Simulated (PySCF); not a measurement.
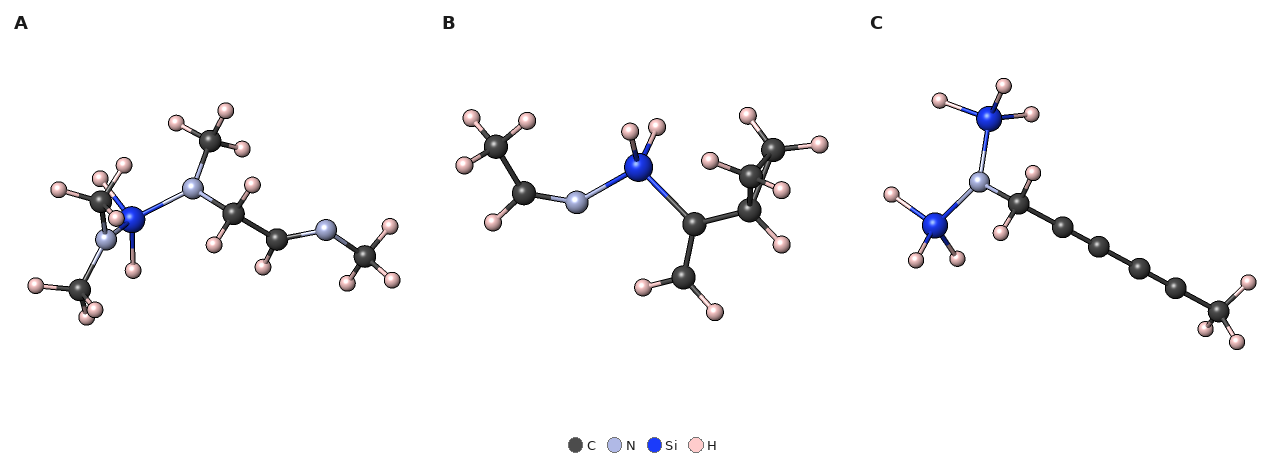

Figure drawn from computed geometries.

> Match each picture to its SMILES.
(1) C=C([SiH2]/N=C\C)C1CC1
(2) CC#CC#CCN([SiH3])[SiH3]
(3) C/N=C/CN(C)[SiH2]N(C)C

A is (3), B is (1), C is (2).

Run times: 3 timed runs behind this (inputs of 20 to 27 atoms) needed 3 to 7.8 min of wall time each, on one thread of Arm Neoverse V1 or Arm Neoverse V2. The hosts were shared with other jobs, which can slow a run.
